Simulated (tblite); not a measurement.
## Run report: C3H16Si4, geometry relaxation (part 2 of 2)

C3H16Si4; GFN2-xTB geometry optimisation, gas phase (tblite 0.8.0). It belongs to a series of runs on one base structure; here: constitutional isomer.

Geometry of the input (Å):
```
C  1.6591  -1.3596  -0.7282
C  1.1472  0.0778  -0.5936
C  2.1719  0.8047  0.2499
Si -0.5799  0.1908  0.0413
Si -0.7640  -0.0551  2.2530
Si -1.7012  -1.5224  -0.8830
Si -1.6251  2.0578  -0.5338
H  2.5020  -1.4915  -0.0254
H  0.8075  -2.0242  -0.5023
H  2.0431  -1.5605  -1.7472
H  1.1816  0.5135  -1.6124
H  1.9591  1.8882  0.3246
H  2.2676  0.3042  1.2331
H  3.1419  0.7186  -0.2998
H  -0.7694  -1.4810  2.5474
H  -2.1024  0.4635  2.6305
H  0.2390  0.6739  3.0172
H  -0.8323  -2.3910  -1.6749
H  -2.7146  -0.9287  -1.7606
H  -2.4120  -2.2099  0.1883
H  -2.8392  1.6919  -1.2932
H  -2.0439  2.8566  0.6217
H  -0.7410  2.8089  -1.4428
```

## Trajectory as extended XYZ, continued
```
23
Properties=species:S:1:pos:R:3:forces:R:3 step=84 energy=-583.86460
C     1.7312   -1.4278   -0.3981   -0.0450   0.0460  -0.0300
C     1.1225   -0.0511   -0.6412    0.0150   0.0470  -0.0230
C     2.0197    1.0278   -0.0436    0.0140   0.0150   0.0130
Si   -0.6961    0.0976    0.0285    0.0180   0.0060  -0.0110
Si   -0.6373   -0.2670    2.3407   -0.0110   0.0030  -0.0050
Si   -1.9561   -1.5687   -1.0341    0.0050  -0.0240  -0.0090
Si   -1.4355    2.2483   -0.5575   -0.0100  -0.0480   0.0070
H     1.7967   -1.6376    0.6668    0.0220   0.0050   0.0470
H     1.1342   -2.2078   -0.8630   -0.0590  -0.0340  -0.0090
H     2.7332   -1.4815   -0.8219    0.0430  -0.0010   0.0360
H     1.0964    0.1076   -1.7259   -0.0250   0.0110  -0.0220
H     1.5954    2.0188   -0.1965    0.0090  -0.0020  -0.0010
H     2.1464    0.8728    1.0264   -0.0210  -0.0090   0.0150
H     3.0091    1.0129   -0.5011   -0.0020  -0.0240  -0.0060
H    -0.3027   -1.6521    2.6845    0.0110  -0.0110   0.0250
H    -1.9611   -0.0096    2.9138   -0.0020   0.0020   0.0060
H     0.3008    0.5713    3.0919    0.0150   0.0060   0.0040
H    -1.2021   -2.3072   -2.0513   -0.0280  -0.0230  -0.0240
H    -3.1340   -1.0289   -1.7189    0.0120   0.0080   0.0080
H    -2.4640   -2.5732   -0.0927    0.0250   0.0220  -0.0200
H    -2.7306    2.1827   -1.2410    0.0050   0.0070   0.0060
H    -1.6310    3.1210    0.6033    0.0100  -0.0070   0.0100
H    -0.5399    2.9786   -1.4588   -0.0010   0.0060  -0.0170
23
Properties=species:S:1:pos:R:3:forces:R:3 step=105 energy=-583.87120
C     1.7242   -1.4229   -0.3812    0.0000  -0.0010   0.0050
C     1.1320   -0.0443   -0.6494   -0.0070  -0.0060   0.0000
C     2.0221    1.0315   -0.0371    0.0000  -0.0020  -0.0010
Si   -0.6902    0.0854    0.0055   -0.0110  -0.0080  -0.0140
Si   -0.6213   -0.2676    2.3220   -0.0030   0.0050   0.0130
Si   -1.9544   -1.5769   -1.0639    0.0060   0.0130  -0.0080
Si   -1.4456    2.2330   -0.5548    0.0110   0.0020   0.0060
H     1.7583   -1.6229    0.6888    0.0030   0.0060   0.0060
H     1.1309   -2.2030   -0.8549    0.0060   0.0020   0.0000
H     2.7418   -1.4881   -0.7666    0.0000  -0.0130  -0.0080
H     1.1207    0.1096   -1.7353    0.0020   0.0020  -0.0030
H     1.6234    2.0260   -0.2282   -0.0010   0.0060  -0.0030
H     2.0989    0.8958    1.0403   -0.0020  -0.0030   0.0060
H     3.0290    0.9862   -0.4524    0.0010  -0.0060  -0.0040
H    -0.2751   -1.6402    2.7052    0.0050  -0.0070  -0.0030
H    -1.9380   -0.0022    2.9061   -0.0170   0.0020   0.0020
H     0.3208    0.5907    3.0468    0.0110   0.0060   0.0050
H    -1.2654   -2.3219   -2.1225    0.0040   0.0090   0.0040
H    -3.1455   -1.0012   -1.6953    0.0020  -0.0090   0.0080
H    -2.4387   -2.5828   -0.1137    0.0060  -0.0020  -0.0100
H    -2.7611    2.1787   -1.1978    0.0000   0.0050   0.0070
H    -1.5953    3.0911    0.6238   -0.0040   0.0040   0.0010
H    -0.5764    2.9730   -1.4754   -0.0090  -0.0060  -0.0110
23
Properties=species:S:1:pos:R:3:forces:R:3 step=126 energy=-583.87673
C     1.6953   -1.4398   -0.3298    0.0110   0.0030  -0.0080
C     1.1192   -0.0611   -0.6348   -0.0040   0.0030   0.0000
C     2.0201    1.0172   -0.0436    0.0130   0.0030  -0.0120
Si   -0.7062    0.0919    0.0065   -0.0140   0.0020   0.0070
Si   -0.6302   -0.2502    2.3262   -0.0080   0.0090  -0.0110
Si   -1.9196   -1.5672   -1.1245    0.0070   0.0020   0.0240
Si   -1.4568    2.2461   -0.5365    0.0040  -0.0120  -0.0100
H     1.7708   -1.5916    0.7468   -0.0060   0.0020  -0.0330
H     1.0671   -2.2268   -0.7444    0.0080   0.0000   0.0100
H     2.6940   -1.5465   -0.7557   -0.0170   0.0040   0.0190
H     1.1122    0.0669   -1.7246    0.0170  -0.0080   0.0140
H     1.6744    2.0137   -0.3136   -0.0320  -0.0120   0.0140
H     2.0429    0.9430    1.0428    0.0040   0.0080  -0.0160
H     3.0417    0.9076   -0.4075    0.0130   0.0020  -0.0040
H    -0.2434   -1.6089    2.7174   -0.0040  -0.0140   0.0040
H    -1.9417   -0.0053    2.9308   -0.0110  -0.0030  -0.0080
H     0.3058    0.6389    3.0221    0.0040   0.0030   0.0160
H    -1.2183   -2.1335   -2.2806   -0.0080  -0.0040  -0.0110
H    -3.1886   -1.0452   -1.6358   -0.0100   0.0110  -0.0020
H    -2.2684   -2.7055   -0.2684    0.0160   0.0050  -0.0010
H    -2.8473    2.2069   -1.0000    0.0180   0.0020   0.0080
H    -1.4335    3.1576    0.6106    0.0040   0.0040   0.0070
H    -0.6943    2.9187   -1.5931   -0.0050  -0.0080  -0.0060
23
Properties=species:S:1:pos:R:3:forces:R:3 step=147 energy=-583.88247
C     1.6910   -1.4514   -0.2673   -0.0030   0.0340   0.0110
C     1.1182   -0.0839   -0.6220    0.0090   0.0060  -0.0190
C     2.0120    1.0252   -0.0791    0.0070  -0.0070  -0.0010
Si   -0.7061    0.0906    0.0086   -0.0130   0.0010   0.0120
Si   -0.6639   -0.2592    2.3273    0.0100   0.0010  -0.0070
Si   -1.8983   -1.5476   -1.1648    0.0000  -0.0460   0.0100
Si   -1.4276    2.2523   -0.5314    0.0040   0.0120   0.0070
H     1.7492   -1.5675    0.8135    0.0060  -0.0220   0.0110
H     1.0679   -2.2505   -0.6668    0.0110   0.0090   0.0090
H     2.6953   -1.5701   -0.6725    0.0210  -0.0030  -0.0090
H     1.1079   -0.0038   -1.7155    0.0250   0.0260  -0.0190
H     1.6333    2.0043   -0.3689    0.0050  -0.0050   0.0070
H     2.0554    0.9843    1.0086    0.0030  -0.0070  -0.0140
H     3.0301    0.9314   -0.4593   -0.0210  -0.0130   0.0030
H    -0.2528   -1.6081    2.7287   -0.0140  -0.0190  -0.0030
H    -1.9970   -0.0471    2.8944   -0.0160   0.0000   0.0080
H     0.2380    0.6438    3.0506   -0.0030   0.0140  -0.0010
H    -1.2694   -1.9430   -2.4307   -0.0240   0.0110   0.0150
H    -3.2478   -1.0866   -1.4958   -0.0100   0.0040  -0.0090
H    -2.0690   -2.7884   -0.4017    0.0020   0.0000  -0.0050
H    -2.8698    2.2548   -0.7913    0.0080   0.0050  -0.0030
H    -1.2074    3.2053    0.5610    0.0040   0.0090  -0.0130
H    -0.7940    2.8423   -1.7156   -0.0110  -0.0110   0.0110
23
Properties=species:S:1:pos:R:3:forces:R:3 step=168 energy=-583.88614
C     1.7206   -1.4427   -0.2491    0.0040  -0.0100  -0.0030
C     1.1343   -0.0856   -0.6217    0.0100  -0.0040  -0.0020
C     2.0216    1.0291   -0.0803   -0.0040   0.0020   0.0070
Si   -0.6976    0.0821   -0.0050    0.0030  -0.0010   0.0070
Si   -0.7058   -0.2665    2.3141   -0.0010   0.0020  -0.0100
Si   -1.9082   -1.5549   -1.1668   -0.0080  -0.0020   0.0100
Si   -1.4087    2.2521   -0.5332   -0.0030  -0.0070   0.0140
H     1.7754   -1.5507    0.8333   -0.0040   0.0060  -0.0020
H     1.1110   -2.2546   -0.6424   -0.0080   0.0030  -0.0100
H     2.7293   -1.5541   -0.6478   -0.0030   0.0040  -0.0020
H     1.1358   -0.0107   -1.7161   -0.0020   0.0020   0.0010
H     1.6314    2.0081   -0.3536    0.0010  -0.0010  -0.0040
H     2.0808    0.9754    1.0056   -0.0030   0.0050   0.0060
H     3.0342    0.9458   -0.4760   -0.0030   0.0010   0.0070
H    -0.3150   -1.6181    2.7271   -0.0020  -0.0090   0.0000
H    -2.0558   -0.0501    2.8413    0.0020  -0.0010   0.0050
H     0.1757    0.6395    3.0580    0.0030   0.0020   0.0030
H    -1.3823   -1.8577   -2.5016    0.0020   0.0040  -0.0010
H    -3.2956   -1.1253   -1.3588    0.0020  -0.0020   0.0000
H    -1.9756   -2.8425   -0.4677    0.0070   0.0070   0.0030
H    -2.8686    2.2831   -0.6534    0.0050   0.0040  -0.0050
H    -1.0640    3.2400    0.4946    0.0020  -0.0050  -0.0070
H    -0.8777    2.7853   -1.7906    0.0020   0.0000  -0.0140
23
Properties=species:S:1:pos:R:3:forces:R:3 step=189 energy=-583.88771
C     1.7213   -1.4391   -0.2541   -0.0030   0.0070   0.0000
C     1.1353   -0.0785   -0.6141   -0.0060  -0.0030  -0.0010
C     2.0183    1.0343   -0.0614   -0.0030  -0.0050  -0.0010
Si   -0.6989    0.0837   -0.0013    0.0010   0.0010  -0.0020
Si   -0.7231   -0.2739    2.3160    0.0020  -0.0010   0.0000
Si   -1.9050   -1.5563   -1.1624    0.0090   0.0020   0.0010
Si   -1.3961    2.2514   -0.5514    0.0000  -0.0030  -0.0040
H     1.7741   -1.5576    0.8273   -0.0020  -0.0010  -0.0030
H     1.1114   -2.2458   -0.6582    0.0030   0.0020   0.0000
H     2.7302   -1.5447   -0.6534    0.0000  -0.0070   0.0040
H     1.1395    0.0058   -1.7079   -0.0010   0.0040   0.0020
H     1.6480    2.0124   -0.3645    0.0000  -0.0060   0.0080
H     2.0436    0.9990    1.0269    0.0010  -0.0010  -0.0060
H     3.0413    0.9328   -0.4245   -0.0030   0.0060   0.0060
H    -0.3481   -1.6334    2.7185    0.0010  -0.0050  -0.0020
H    -2.0737   -0.0516    2.8396    0.0010   0.0020  -0.0020
H     0.1604    0.6168    3.0762    0.0050   0.0020  -0.0020
H    -1.4428   -1.7796   -2.5358    0.0030  -0.0010   0.0010
H    -3.3180   -1.1849   -1.2607   -0.0090   0.0030   0.0030
H    -1.8736   -2.8706   -0.5134    0.0010  -0.0060   0.0010
H    -2.8587    2.3268   -0.5731   -0.0010  -0.0030  -0.0010
H    -0.9503    3.2666    0.4077    0.0010   0.0080  -0.0020
H    -0.9397    2.7132   -1.8659    0.0000   0.0040   0.0000
```

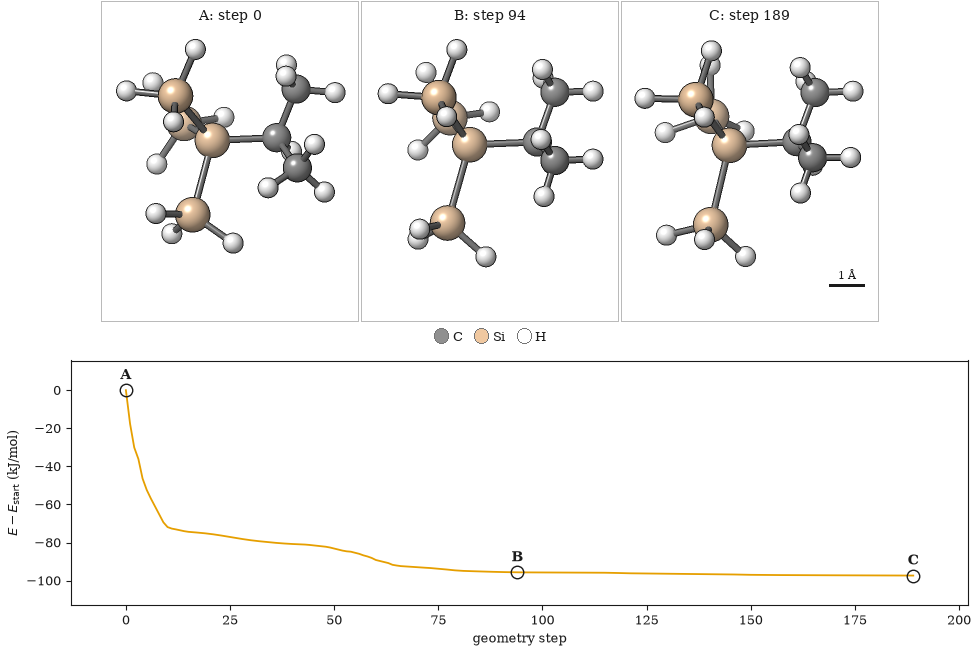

Frames of the relaxation (ball-and-stick view, seen at a tilt) above the curves, on which the letters mark them (steps are counted from 0).

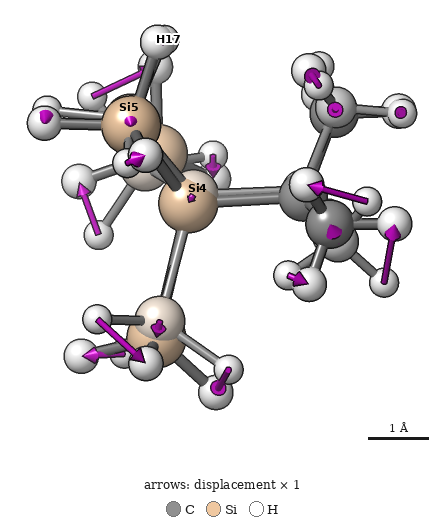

Start (faint) and end (solid) with the displacements as pink arrows, at true length (ball-and-stick view, seen at a tilt). The two geometries are laid on each other by the best rigid fit. The energy falls by 97.4 kJ/mol in 189 geometry steps. The largest force component goes from 1.7 to 0.009 eV/Å. The atom that moves furthest after the best rigid fit is H10 (1.30 Å). Largest moves by element: H 1.30 Å, C 0.49 Å, Si 0.36 Å. Among the contacts that change: Si4–Si7 2.216 → 2.343 Å, Si4–Si5 2.233 → 2.345 Å, Si4–Si6 2.246 → 2.344 Å, C2–Si4 1.844 → 1.941 Å. Among the angles that change: H18–Si6–H20 114.1° → 105.7°, C2–Si4–Si7 113.8° → 106.5°, H15–Si5–H17 112.7° → 105.5°. (Atoms are counted from 1 in the order of the input.)

## Summary

```csv
quantity,value
outcome,converged
total energy,−583.8877 eV
hardware,"1 CPU thread, shared host"
wall time,2 s
peak memory,0.18 GiB
```

Hardware used: one thread of Arm Neoverse V2. The machine was shared with other jobs.
